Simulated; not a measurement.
CH4O2SSi

```xyz
9

O     0.4063    1.3584   -0.1144
C     0.4159    0.0339   -0.5323
S    -1.0220   -0.2859   -1.7175
Si   -0.4527   -1.1712    0.7328
O    -1.1969    0.0235    1.6245
H     0.6075    1.9488   -0.8560
H     1.3390   -0.2612   -1.0418
H    -0.4618   -1.2980   -2.4057
H    -0.9224    0.9210    1.3650
```

Level of theory: UKS PBE0/6-31G*.

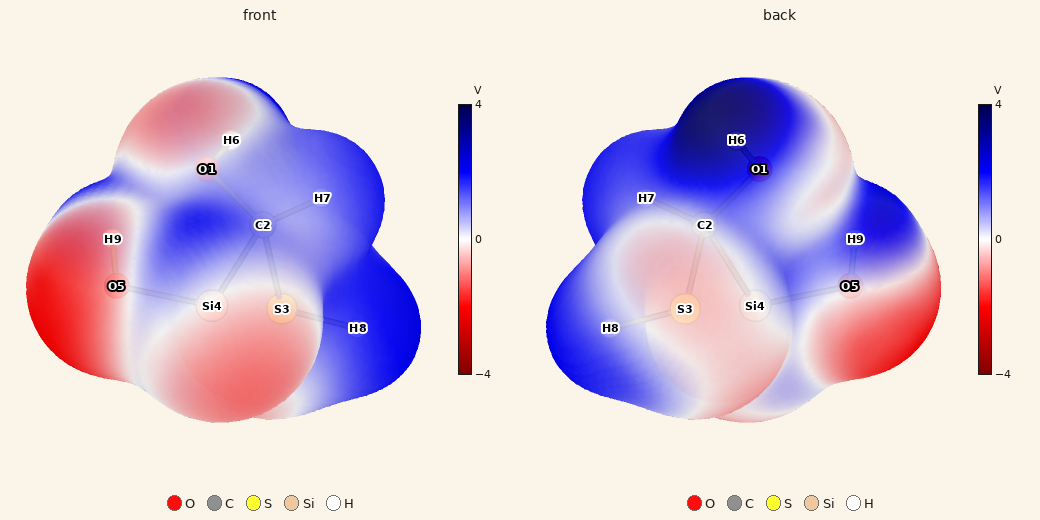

Figure 1. The molecular electrostatic potential painted on the density surface at 0.004 e/bohr³, seen from the front and from behind; red is negative and blue positive.

Question: Describe the electrostatic potential map.

Answer: The most negative region (about −2.0 V) lies over O5, the most positive (about +3.7 V) over H6. O5 is a likely acceptor of a hydrogen bond.

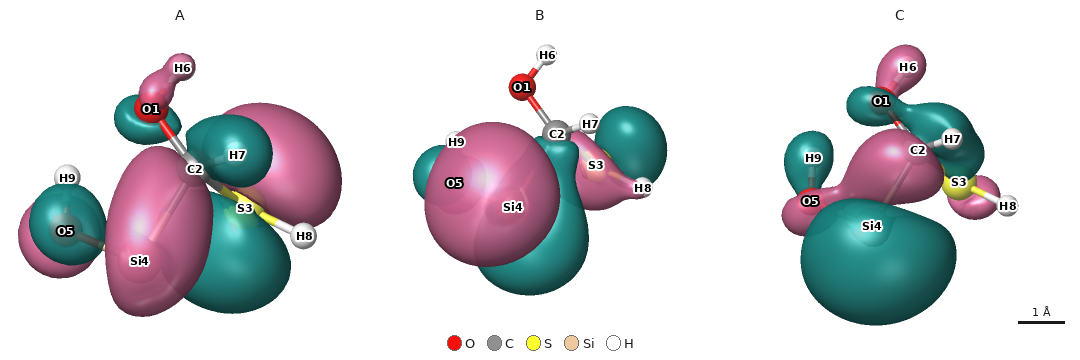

Figure 2. Three frontier orbitals at ±0.08 Å⁻³ᐟ² (teal and pink are the two phases), in no order.

Question: Which picture is the HOMO−1, the HOMO and the LUMO?

Answer: A is the HOMO−1 (−7.32 eV). By Hirshfeld shares it lies mainly on S3 (about 60 %), Si4 (about 15 %), C2 (about 10 %) and O5 (about 10 %). C is the HOMO (−6.47 eV). It lies mainly on Si4 (about 70 %) and C2 (about 15 %). B is the LUMO (−0.76 eV). It lies mainly on Si4 (about 70 %), S3 (about 15 %) and O5 (about 10 %).

Question: What is the HOMO–LUMO gap?

Answer: 5.71 eV between the orbital energies.

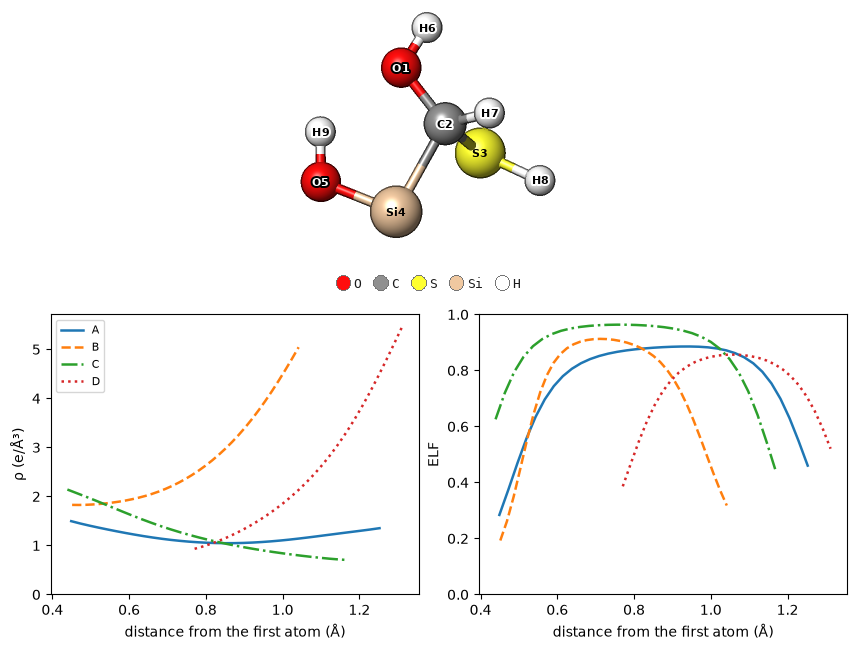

Figure 3. Total electron density and electron localisation function along straight lines between neighbouring atoms. The curves leave out the atomic cores. The structure is drawn too.

Question: Which curve belongs to which contact (C–O, C–S, C–Si and Si–O)? The first atom named is at distance zero.

Answer: Curve A: C–S (1.89 Å): ρ at the midpoint is about 1.1 e/Å³; the ELF peaks at about 0.90 between the atoms, as expected for a covalent bond. Curve B: C–O (1.39 Å): ρ at the midpoint is about 2.2 e/Å³, with its minimum of 1.8 e/Å³ about 0.5 Å from C; the ELF peaks at about 0.90 between the atoms (a polar covalent bond). Curve C: C–Si (1.95 Å): ρ is about 0.87 e/Å³ halfway; the ELF peaks at about 0.95 between the atoms, as expected for a covalent bond. Curve D: Si–O (1.67 Å): ρ at the midpoint is about 1.1 e/Å³; the ELF peaks at about 0.85 between the atoms, as expected for a shared but strongly polarised pair.

The PBE0/6-31G* relaxation behind this (9 atoms in its input) took 1.7 min (wall time) on 2 threads of Arm Neoverse N1, with a peak memory of 0.27 GiB. Launch command: `dft run input.yaml --threads 2 --pin off --max-ram 3072MiB --backend cpu --events-out ev --progress --plain --runs-dir out`. The host was shared, so the time is rough. The program was a development build.
